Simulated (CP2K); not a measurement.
# UOLYP-D4/DZVP-MOLOPT-PBE0-GTH (core potential, ngrids 4, resp radii CAMBRIDGE) run of [C4H6CrS4]+ (SMILES CC1[S][Cr+]2([S]C(C)=[S]->2)<-[S]=1)

Aim: the energy change on altering one bond length of [C4H6CrS4]+ at UOLYP-D4/DZVP-MOLOPT-PBE0-GTH (core potential, ngrids 4, resp radii CAMBRIDGE), from 2 runs. 

Program for the calculation: CP2K 2026.2.

1 further run of the same task is left out (set aside as unsound or not needed).

**1. The system as given**

[C4H6CrS4]+: 15 atoms, total charge +1, spin state quartet. As SMILES, `CC1[S][Cr+]2([S]C(C)=[S]->2)<-[S]=1`. The shape comes from GFN2-xTB, which is rough for such elements, and wasn't checked as a minimum. This is one conformer, not always the lowest.

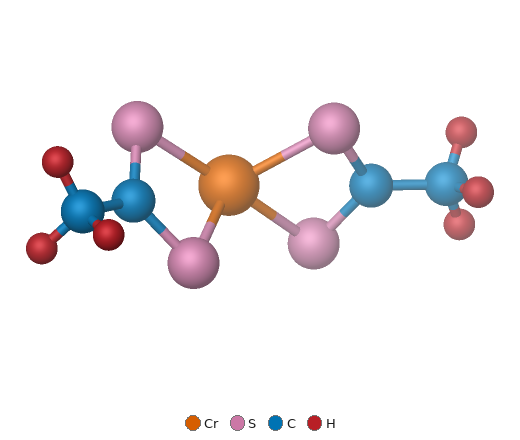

The structure, seen from a chosen angle (chromium orange, sulfur pink, carbon blue, hydrogen red).

**2. Energy and one-electron properties at UOLYP-D4/DZVP-MOLOPT-PBE0-GTH (core potential, ngrids 4, resp radii CAMBRIDGE)**

File job.inp:

```
&GLOBAL
 PROJECT job
 RUN_TYPE ENERGY_FORCE
 PRINT_LEVEL MEDIUM
&END GLOBAL

&FORCE_EVAL
 METHOD QUICKSTEP
 &DFT
  BASIS_SET_FILE_NAME BASIS_MOLOPT_UZH
  POTENTIAL_FILE_NAME POTENTIAL_UZH
  CHARGE 1
  MULTIPLICITY 4
  UKS T
  # Quickstep
  &QS
   METHOD GPW
   EPS_DEFAULT 1.0E-10
  &END QS
  &MGRID
   CUTOFF 350
   REL_CUTOFF 50
   NGRIDS 4
  &END MGRID
  &POISSON
   PERIODIC NONE
   POISSON_SOLVER MULTIPOLE
  &END POISSON
  &SCF
   SCF_GUESS ATOMIC
   EPS_SCF 1.0E-06
   MAX_SCF 40
   &OT
    MINIMIZER DIIS
    PRECONDITIONER FULL_ALL
   &END OT
   &OUTER_SCF
    EPS_SCF 1.0E-06
    MAX_SCF 10
   &END OUTER_SCF
  &END SCF
  &XC
   &XC_FUNCTIONAL OLYP
   &END XC_FUNCTIONAL
   &VDW_POTENTIAL
    POTENTIAL_TYPE PAIR_POTENTIAL
    &PAIR_POTENTIAL
     TYPE DFTD4
     REFERENCE_FUNCTIONAL OLYP
    &END PAIR_POTENTIAL
   &END VDW_POTENTIAL
  &END XC
  &LOCALIZE
   METHOD CRAZY
   OPERATOR BERRY
   EPS_LOCALIZATION 1.0E-5
   # extra output
   &PRINT
    &WANNIER_CENTERS
     IONS+CENTERS T
     FILENAME =centres.xyz
    &END WANNIER_CENTERS
    &WANNIER_SPREADS
     FILENAME =spreads.txt
    &END WANNIER_SPREADS
   &END PRINT
  &END LOCALIZE
  # extra output
  &PRINT
   &MOMENTS
    PERIODIC F
    REFERENCE COM
    MAX_MOMENT 2
   &END MOMENTS
   &MO_CUBES
    NLUMO 1
    NHOMO -1
    WRITE_CUBE F
   &END MO_CUBES
   &HIRSHFELD OFF
   &END HIRSHFELD
   &VORONOI ON
    FILENAME =voronoi.txt
   &END VORONOI
   &E_DENSITY_CUBE
    STRIDE 2 2 2
   &END E_DENSITY_CUBE
   &ELF_CUBE
    STRIDE 2 2 2
   &END ELF_CUBE
   &V_HARTREE_CUBE
    STRIDE 2 2 2
   &END V_HARTREE_CUBE
   &KINETIC_ENERGY ON
   &END KINETIC_ENERGY
  &END PRINT
 &END DFT
 # atoms, cell and kinds
 &SUBSYS
  &CELL
   ABC 16.2 9.7 9.7
   PERIODIC NONE
  &END CELL
  &COORD
   Cr     0.002650     0.994550    -0.155910
   S     -1.522810    -0.456280    -1.107720
   C     -2.650700     0.162050     0.009450
   C     -4.052660    -0.280690     0.047450
   S     -2.010470     1.326340     1.042280
   H     -4.540670     0.055910     0.959810
   H     -4.114870    -1.366130    -0.038740
   H     -4.597270     0.130000    -0.807480
   S      1.549080    -0.006860     1.233970
   C      2.656720     0.153470    -0.052390
   C      4.052280    -0.300140     0.042760
   S      1.996930     0.866000    -1.425360
   H      4.590150    -0.097850    -0.880640
   H      4.083000    -1.371180     0.255890
   H      4.558620     0.190840     0.876630
  &END COORD
  &TOPOLOGY
   &CENTER_COORDINATES
   &END CENTER_COORDINATES
  &END TOPOLOGY
  &KIND Cr
   BASIS_SET DZVP-MOLOPT-PBE0-GTH-q14
   POTENTIAL GTH-PBE0-q14
  &END KIND
  &KIND S
   BASIS_SET DZVP-MOLOPT-PBE0-GTH-q6
   POTENTIAL GTH-PBE0-q6
  &END KIND
  &KIND C
   BASIS_SET DZVP-MOLOPT-PBE0-GTH-q4
   POTENTIAL GTH-PBE0-q4
  &END KIND
  &KIND H
   BASIS_SET DZVP-MOLOPT-PBE0-GTH-q1
   POTENTIAL GTH-PBE0-q1
  &END KIND
 &END SUBSYS
 &PROPERTIES
  &RESP
   STRIDE 2
   &SPHERE_SAMPLING
    AUTO_VDW_RADII_TABLE CAMBRIDGE
    AUTO_RMIN_SCALE 1.0
    AUTO_RMAX_SCALE 2.0
   &END SPHERE_SAMPLING
  &END RESP
 &END PROPERTIES
 &PRINT
  &FORCES ON
  &END FORCES
 &END PRINT
&END FORCE_EVAL
```

Started as:

```console
$ OMP_NUM_THREADS=4 cp2k.psmp -i job.inp > job.out 2>&1
```

Standard output:

```text
CP2K| version string:                                       CP2K version 2026.2
[...]
 GLOBAL| Method name                                                        CP2K
[...]
 GLOBAL| Run type                                                   ENERGY_FORCE
[...]
 DFT| Spin unrestricted (spin-polarized) Kohn-Sham calculation               UKS
 DFT| Multiplicity                                                             4
[...]
 DFT| Charge                                                                   1
[...]
 FUNCTIONAL| LYP:
 FUNCTIONAL| OPTX:
[...]
 QS| Method:                                                                 GPW
[...]
 QS| Density cutoff [a.u.]:                                                175.0
[...]
 QS| Relative density cutoff [a.u.]:                                        25.0
[...]
                             - Atoms:                                         15
[...]
                             - Spherical basis functions:                    160
[...]
 Number of electrons:                                                         31
[...]
     1 OT DIIS     0.15E+00    4.3     0.07138812      -146.3882383436 -1.46E+02
[...]
    15 OT DIIS     0.15E+00    3.6     0.00000064      -152.7397401956 -6.18E-09
  *** SCF run converged in    15 steps ***
[...]
  Overlap energy of the core charge distribution:               0.00000229263469
  Self energy of the core charge distribution:               -305.37430199277901
  Core Hamiltonian energy:                                     81.14752033503106
  Hartree energy:                                              99.55939079893840
  Exchange-correlation energy:                                -27.97789106108363
  Dispersion energy:                                           -0.09446056837031
  Total energy:                                              -152.73974019562883
[...]
                     Mulliken Population Analysis
 #  Atom  Element  Kind  Atomic population (alpha,beta) Net charge  Spin moment
       1     Cr       1         8.443006     5.055303     0.501692     3.387703
       2     S        2         2.879484     3.052400     0.068116    -0.172916
       3     C        3         2.020386     1.957835     0.021779     0.062550
       4     C        3         2.006639     2.004574    -0.011214     0.002065
       5     S        2         2.951823     3.039046     0.009131    -0.087224
       6     H        4         0.475141     0.476372     0.048487    -0.001230
       7     H        4         0.473650     0.472922     0.053428     0.000728
       8     H        4         0.472189     0.469181     0.058630     0.003007
       9     S        2         2.879917     3.053202     0.066881    -0.173285
      10     C        3         2.021287     1.956680     0.022032     0.064607
      11     C        3         2.006762     2.004762    -0.011525     0.002000
      12     S        2         2.948597     3.039390     0.012012    -0.090793
[...]
  Dipole moment [Debye]
    X= -0.1302028E-01 Y= -0.2715021E-01 Z= -0.4818268E-01  Total=      0.0568175
  Quadrupole moment [Debye*Angstrom]
[...]
 HOMO - LUMO gap [eV] :    2.772030
[...]
 ENERGY| Total FORCE_EVAL ( QS ) energy [hartree]           -152.739740196820378
 FORCES| Atomic forces [hartree/bohr]
 FORCES|   Atom     x               y               z               |f|
 FORCES|      1 -8.23660889E-05  1.61754218E-03  2.61337690E-03   3.07456757E-03
 FORCES|      2 -6.20521601E-04 -4.66964890E-03 -8.25606715E-05   4.71142061E-03
 FORCES|      3  6.26288812E-03  1.16363486E-03 -3.13420505E-03   7.09937004E-03
 FORCES|      4  5.72508557E-04  9.19240830E-06  9.91166349E-04   1.14466645E-03
 FORCES|      5 -5.56986203E-03  2.66659134E-03  7.21862879E-03   9.49961441E-03
 FORCES|      6 -9.29540514E-05 -5.14769311E-04 -5.81804774E-04   7.82383981E-04
 FORCES|      7  2.18869226E-04  1.61614724E-04  2.18629454E-04   3.49029935E-04
 FORCES|      8  1.07279035E-03  6.24727060E-04 -5.47572144E-04   1.35683392E-03
 FORCES|      9  7.89803354E-04 -4.47622456E-03  1.75241205E-03   4.87148064E-03
 FORCES|     10 -6.09079833E-03  1.79551900E-03  3.01216693E-03   7.02814787E-03
 FORCES|     11 -2.43705414E-04  8.49858592E-04 -1.88756767E-03   2.08436169E-03
 FORCES|     12  5.39415828E-03 -1.49250890E-04 -7.49799135E-03   9.23791609E-03
 FORCES|     13  2.03295339E-04 -3.23809300E-04  7.82846001E-04   8.71222887E-04
[...]
```

Wall time 3.7 min (4 threads of Intel Xeon Platinum 8259CL at 2.50GHz (Skylake/Cascade Lake), shared host); peak memory 1.6 GiB.

Atomic charges (e):

| atom | Mulliken | ESP |
| --- | --- | --- |
| Cr1 | +0.502 | +0.635 |
| S2 | +0.068 | -0.013 |
| C3 | +0.022 | -0.056 |
| C4 | -0.011 | -0.211 |
| S5 | +0.009 | +0.039 |
| H6 | +0.048 | +0.106 |
| H7 | +0.053 | +0.164 |
| H8 | +0.059 | +0.146 |
| S9 | +0.067 | +0.008 |
| C10 | +0.022 | -0.101 |
| C11 | -0.012 | -0.207 |
| S12 | +0.012 | +0.069 |
| H13 | +0.048 | +0.101 |
| H14 | +0.057 | +0.162 |
| H15 | +0.056 | +0.158 |

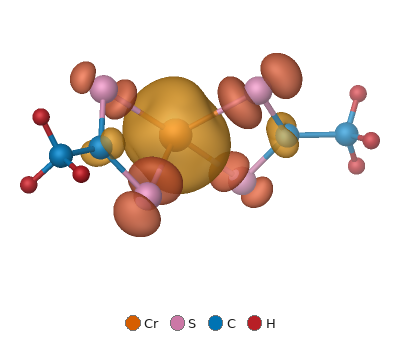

Spin density, surfaces at ±0.03 e/Å³.

**3. The distorted shape**

File molecule.inp:

```
&GLOBAL
 PROJECT molecule
 RUN_TYPE ENERGY_FORCE
 PRINT_LEVEL MEDIUM
&END
&FORCE_EVAL
 METHOD QUICKSTEP
 &DFT
  BASIS_SET_FILE_NAME BASIS_MOLOPT_UZH
  POTENTIAL_FILE_NAME POTENTIAL_UZH
  CHARGE 1
  MULTIPLICITY 4
  SPIN_POLARIZED T
  &QS
   METHOD GPW
   EPS_DEFAULT 1.0E-10
  &END
  &MGRID
   CUTOFF 350
   REL_CUTOFF 50
   NGRIDS 4
  &END
  &POISSON
   PERIODIC NONE
   POISSON_SOLVER MULTIPOLE
  &END
  &SCF
   SCF_GUESS ATOMIC
   EPS_SCF 1.0E-06
   MAX_SCF 40
   &OT
    MINIMIZER DIIS
    PRECONDITIONER FULL_ALL
   &END
   &OUTER_SCF
    EPS_SCF 1.0E-06
    MAX_SCF 10
   &END
  &END
  &XC
   &XC_FUNCTIONAL OLYP
   &END
   &VDW_POTENTIAL
    POTENTIAL_TYPE PAIR_POTENTIAL
    &PAIR_POTENTIAL
     TYPE DFTD4
     REFERENCE_FUNCTIONAL OLYP
    &END
   &END
  &END
  &LOCALIZE
   METHOD CRAZY
   OPERATOR BERRY
   EPS_LOCALIZATION 1.0E-5
   &PRINT
    &WANNIER_CENTERS
     IONS+CENTERS T
     FILENAME =centres.xyz
    &END
    &WANNIER_SPREADS
     FILENAME =spreads.txt
    &END
   &END
  &END
  &PRINT
   &MOMENTS
    PERIODIC F
    REFERENCE COM
    MAX_MOMENT 2
   &END
   &MO_CUBES
    NLUMO 1
    NHOMO -1
    WRITE_CUBE F
   &END
   &HIRSHFELD OFF
   &END
   &VORONOI ON
    FILENAME =voronoi.txt
   &END
   &E_DENSITY_CUBE
    STRIDE 2 2 2
   &END
   &ELF_CUBE
    STRIDE 2 2 2
   &END
   &V_HARTREE_CUBE
    STRIDE 2 2 2
   &END
   &KINETIC_ENERGY ON
   &END
  &END
 &END
 &SUBSYS
  &CELL
   ABC 16.2 10.8 9.7
   PERIODIC NONE
  &END
  &COORD
   Cr    -0.028069     2.065547    -0.369031
   S     -1.553529     0.614717    -1.320841
   C     -2.681419     1.233047    -0.203671
   C     -4.083379     0.790307    -0.165671
   S     -2.041189     2.397337     0.829159
   H     -4.571389     1.126907     0.746689
   H     -4.145589    -0.295133    -0.251861
   H     -4.627989     1.200997    -1.020601
   S      1.518361     1.064137     1.020849
   C      2.626001     1.224467    -0.265511
   C      4.021561     0.770857    -0.170361
   S      1.966211     1.936997    -1.638481
   H      4.559431     0.973147    -1.093761
   H      4.083000    -1.371180     0.255890
   H      4.527901     1.261837     0.663509
  &END
  &TOPOLOGY
   &CENTER_COORDINATES
   &END
  &END
  &KIND Cr
   BASIS_SET DZVP-MOLOPT-PBE0-GTH-q14
   POTENTIAL GTH-PBE0-q14
  &END
  &KIND S
   BASIS_SET DZVP-MOLOPT-PBE0-GTH-q6
   POTENTIAL GTH-PBE0-q6
  &END
  &KIND C
   BASIS_SET DZVP-MOLOPT-PBE0-GTH-q4
   POTENTIAL GTH-PBE0-q4
  &END
  &KIND H
   BASIS_SET DZVP-MOLOPT-PBE0-GTH-q1
   POTENTIAL GTH-PBE0-q1
  &END
 &END
 &PROPERTIES
  &RESP
   STRIDE 2
   &SPHERE_SAMPLING
    AUTO_VDW_RADII_TABLE CAMBRIDGE
    AUTO_RMIN_SCALE 1.0
    AUTO_RMAX_SCALE 2.0
   &END
  &END
 &END
 &PRINT
  &FORCES ON
  &END
 &END
&END
```

Started as:

```console
$ OMP_NUM_THREADS=4 cp2k.psmp -i molecule.inp -o molecule.out
```

Standard output:

```text
CP2K| version string:                                       CP2K version 2026.2
[...]
 GLOBAL| Method name                                                        CP2K
[...]
 GLOBAL| Run type                                                   ENERGY_FORCE
[...]
 DFT| Spin unrestricted (spin-polarized) Kohn-Sham calculation               UKS
 DFT| Multiplicity                                                             4
[...]
 DFT| Charge                                                                   1
[...]
 FUNCTIONAL| LYP:
 FUNCTIONAL| OPTX:
[...]
 QS| Method:                                                                 GPW
[...]
 QS| Density cutoff [a.u.]:                                                175.0
[...]
 QS| Relative density cutoff [a.u.]:                                        25.0
[...]
                             - Atoms:                                         15
[...]
                             - Spherical basis functions:                    160
[...]
 Number of electrons:                                                         31
[...]
     1 OT DIIS     0.15E+00    3.6     0.07129933      -146.3836850176 -1.46E+02
[...]
    15 OT DIIS     0.15E+00    4.4     0.00000095      -152.5953457713 -4.92E-09
  *** SCF run converged in    15 steps ***
[...]
  Overlap energy of the core charge distribution:               0.00000196166001
  Self energy of the core charge distribution:               -305.37430199277901
  Core Hamiltonian energy:                                     80.85203861260848
  Hartree energy:                                              99.85095355906250
  Exchange-correlation energy:                                -27.82873239649859
  Dispersion energy:                                           -0.09530551535642
  Total energy:                                              -152.59534577130302
[...]
                     Mulliken Population Analysis
 #  Atom  Element  Kind  Atomic population (alpha,beta) Net charge  Spin moment
       1     Cr       1         8.434849     5.068131     0.497020     3.366719
       2     S        2         2.881085     3.052902     0.066012    -0.171817
       3     C        3         2.020691     1.958069     0.021240     0.062623
       4     C        3         2.007283     2.005231    -0.012514     0.002052
       5     S        2         2.950428     3.041288     0.008284    -0.090859
       6     H        4         0.475170     0.476391     0.048439    -0.001222
       7     H        4         0.473810     0.473052     0.053138     0.000758
       8     H        4         0.472219     0.469176     0.058605     0.003042
       9     S        2         2.866005     3.075006     0.058989    -0.209001
      10     C        3         2.041204     1.954517     0.004279     0.086687
      11     C        3         1.871219     2.249350    -0.120569    -0.378131
      12     S        2         2.914007     3.080208     0.005785    -0.166201
[...]
  Dipole moment [Debye]
    X=  0.4566287E+00 Y= -0.7538572E+00 Z=  0.7607076E-01  Total=      0.8846452
  Quadrupole moment [Debye*Angstrom]
[...]
 HOMO - LUMO gap [eV] :    2.767198
[...]
 ENERGY| Total FORCE_EVAL ( QS ) energy [hartree]           -152.595345773476197
 FORCES| Atomic forces [hartree/bohr]
 FORCES|   Atom     x               y               z               |f|
 FORCES|      1  2.71404622E-03  2.77391805E-03  5.21034273E-03   6.49679457E-03
 FORCES|      2 -7.60296387E-04 -4.92022382E-03 -1.49836768E-04   4.98087383E-03
 FORCES|      3  6.27433673E-03  3.76420761E-04 -3.53632503E-03   7.21211402E-03
 FORCES|      4  4.28625609E-04  1.28514951E-04  1.17045907E-03   1.25308038E-03
 FORCES|      5 -5.48220608E-03  2.35827174E-03  7.12426393E-03   9.29360886E-03
 FORCES|      6 -9.88021414E-05 -5.02486429E-04 -6.23770031E-04   8.07058565E-04
 FORCES|      7  2.74413292E-04  1.02532748E-04  2.57253485E-04   3.89865329E-04
 FORCES|      8  1.09338506E-03  6.73419064E-04 -4.87417973E-04   1.37352117E-03
 FORCES|      9 -3.19030454E-03 -1.76922459E-03  3.51852492E-03   5.06835440E-03
 FORCES|     10  1.59398869E-02 -2.02651512E-02  8.61847114E-03   2.71851870E-02
 FORCES|     11 -1.99539996E-02  1.46730858E-03  1.69581576E-04   2.00085945E-02
 FORCES|     12  2.46636547E-03  1.35174066E-04 -1.20089350E-02   1.22603324E-02
 FORCES|     13  1.45803938E-03 -1.25213538E-02 -9.79383381E-04   1.26439461E-02
[...]
```

It also wrote spreads.txt:

```text
31
1_0
     1      2.91857943      2.80020744
     2      5.92258511      5.38750060
     3      4.44117364      4.16145595
     4      4.88505737      4.58158494
     5      4.34374733      4.07491651
     6      2.43653926      2.36474382
     7      1.47309892      1.44660826
     8      1.27150426      1.24767681
     9      4.65452231      4.32496004
    10      1.66116122      1.62634319
    11      4.69288801      4.42934206
    12      1.48428852      1.45539229
    13      1.36358880      1.33541882
    14      1.25041266      1.22601377
    15      2.57687269      2.48756394
    16      4.27629846      4.02882027
    17      1.35990000      1.33689318
    18      2.47130014      2.38723602
    19      4.68105349      4.42247332
    20      6.16008177      5.49335859
    21      4.86467056      4.57271294
    22      4.34335478      4.09715282
    23      4.03648311      3.79111830
    24      4.56829481      4.26332827
    25      4.47606573      4.20350992
    26      2.87083851      2.75996776
    27      5.67727062      5.17353561
    28      2.47471512      2.40203034
    29      2.57533645      2.48246655
    30      2.82712275      2.72184493
    31      2.71421171      2.60864228
 Total   105.7530175497   99.6948195400
    28
1_0
     1      2.89263335      2.77911382
     2      4.13663850      3.89014012
     3      3.88454881      3.69184536
     4      5.83428335      5.36948400
     5      2.86959910      2.75033672
     6      2.58213178      2.50202333
     7      0.91343948      0.90192829
     8      6.37994012      5.80336225
     9      3.91335959      3.72610484
    10      0.93176438      0.92000785
    11      0.93154121      0.91999752
    12      2.64169148      2.54872568
    13      0.91357886      0.90186572
    14      3.86280989      3.65839394
    15      6.08299723      5.53528565
    16      2.45832525      2.37389624
    17      3.87684037      3.69399620
    18      3.85537199      3.66913278
    19      3.86844659      3.66734871
    20      5.32859947      4.91298030
    21      3.61620108      3.43433102
    22      6.22509318      5.65730956
    23      2.88156151      2.77002601
    24      3.93822041      3.72684838
    25      2.49929579      2.42501890
    26      2.53711312      2.44616080
    27      2.84858749      2.74236448
    28      2.70494173      2.59977461
 Total    95.4095551121   90.0178030632
```

Wall time 4.1 min (4 threads of Intel Xeon Platinum 8259CL at 2.50GHz (Skylake/Cascade Lake), shared host); peak memory 1.6 GiB.

Atomic charges (e):

| atom | Mulliken | ESP |
| --- | --- | --- |
| Cr1 | +0.497 | +0.630 |
| S2 | +0.066 | -0.024 |
| C3 | +0.021 | -0.051 |
| C4 | -0.013 | -0.201 |
| S5 | +0.008 | +0.039 |
| H6 | +0.048 | +0.102 |
| H7 | +0.053 | +0.158 |
| H8 | +0.059 | +0.146 |
| S9 | +0.059 | -0.003 |
| C10 | +0.004 | -0.060 |
| C11 | -0.121 | -0.396 |
| S12 | +0.006 | +0.070 |
| H13 | +0.053 | +0.185 |
| H14 | +0.197 | +0.167 |
| H15 | +0.061 | +0.238 |

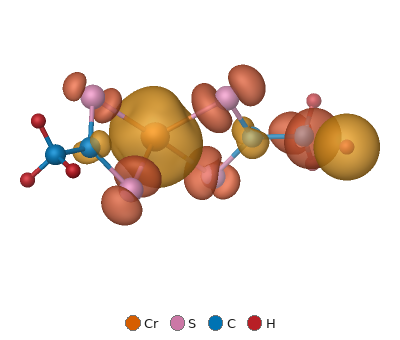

Spin density, surfaces at ±0.03 e/Å³.

**4. Outcome**

At UOLYP-D4/DZVP-MOLOPT-PBE0-GTH (core potential, ngrids 4, resp radii CAMBRIDGE):

```
                                                           quantity           value
                                          first shape: total energy   -152.73974 Eh
                    first shape: HOMO energy (highest over α and β)        -9.66 eV
                     first shape: LUMO energy (lowest over α and β)        -8.69 eV
                                     first shape: dispersion energy  -248.01 kJ/mol
                                                  first shape: ⟨S²⟩           3.926
                                      distorted shape: total energy   -152.59535 Eh
                distorted shape: HOMO energy (highest over α and β)        -9.55 eV
                 distorted shape: LUMO energy (lowest over α and β)        -8.69 eV
                                 distorted shape: dispersion energy  -250.22 kJ/mol
                                              distorted shape: ⟨S²⟩           4.155
                          distorted shape: largest force on an atom      2.446 eV/Å
energy change with the C11–H14 bond stretched from 1.092 to 2.185 Å        3.929 eV
```

What this shows: With the C11–H14 bond stretched from 1.092 to 2.185 Å the energy rises by 3.93 eV (91 kcal/mol). The first shape isn't relaxed at this level, so the change isn't measured from a minimum. ⟨S²⟩ (first shape) is 3.93 where a pure quartet has 3.75: the reference is spin-contaminated. ⟨S²⟩ (distorted shape) is 4.15 where a pure quartet has 3.75: the reference is spin-contaminated.
